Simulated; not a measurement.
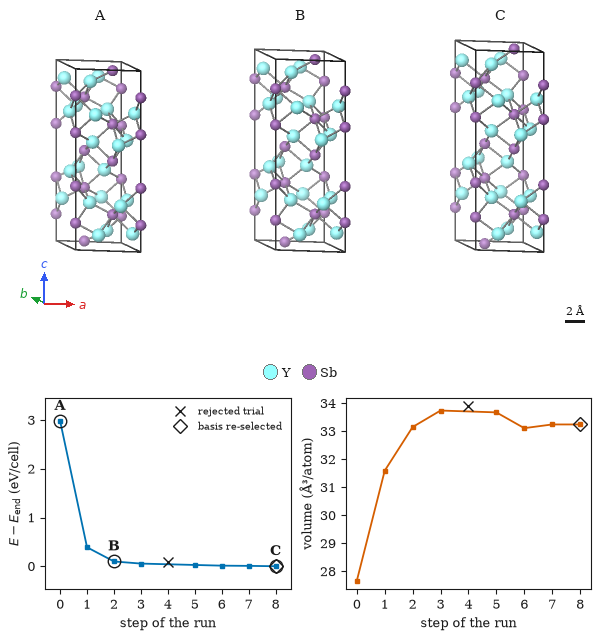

Frames of a relaxation of a crystal of Y3Sb2 (built on the corundum_167 type) (coarse preliminary run), marked on the history of the run. The picture is a ball-and-stick view of the conventional cell (3 times the calculation's cell), seen slightly off an axis. Lengths and directions refer to the drawn axes.

Case: corundum type (R-3c, No. 167).

Level of theory: DFT PBE, scalar-relativistic, plane waves, PAW. (plane-wave cutoff 420 eV; k-point mesh 3 × 3 × 3; occupations gaussian; smearing width 0.1 eV; no spin polarisation; cell and atoms relaxed; force threshold 0.04 eV/Å; at most 70 steps)

What happens along the run?

After 6 accepted moves (8 points after the start) the energy has fallen by 2.981 eV per cell of the calculation. The largest force component goes from 1.2 to 0.0055 eV/Å. Pressure: 16.31 GPa at the start and 0.04 GPa at the end. The line search rejected the trial step at point 4 of the run. The SCF was repeated once at an unchanged geometry on a basis and grid sized afresh for the cell, which shifted the energy by 7.4 meV per cell of the calculation at most. The largest moves relative to the cell, 0.34 Å, are those of Sb atoms. Largest moves by element: Sb 0.34 Å, Y 0.20 Å. The volume changes by +20.2 %, with a = b 7.054 → 7.359 Å (+4.3 %), c 19.259 → 21.265 Å (+10.4 %). Some distances before and after: Sb–Y 2.749 → 2.991 Å, Sb–Y 2.922 → 3.062 Å. Among the angles between lasting bonds that change: Y–Sb–Y 164.2° → 178.2°, Sb–Y–Sb 120.4° → 131.7°, Sb–Y–Sb 84.7° → 73.4°. The space group stays R-3c (No. 167). From step 0 to 2: Sb atoms move most (0.15 Å), volume +19.8 %, energy −2.883 eV per cell of the calculation. From step 2 to 8: Sb atoms move most (0.19 Å), volume +0.3 %, energy −97.8 meV per cell of the calculation.

Timing: the PBE cell relaxation behind this (10 atoms in its input) took 1.8 min of wall time on one thread of Arm Neoverse V1, with a peak memory of 0.64 GiB. Launch command: `dft run input.yaml --threads 1 --pin off --max-ram 2560MiB --backend cpu --events-out ev --progress --plain --runs-dir out`. The host was shared, and the program was a development build.
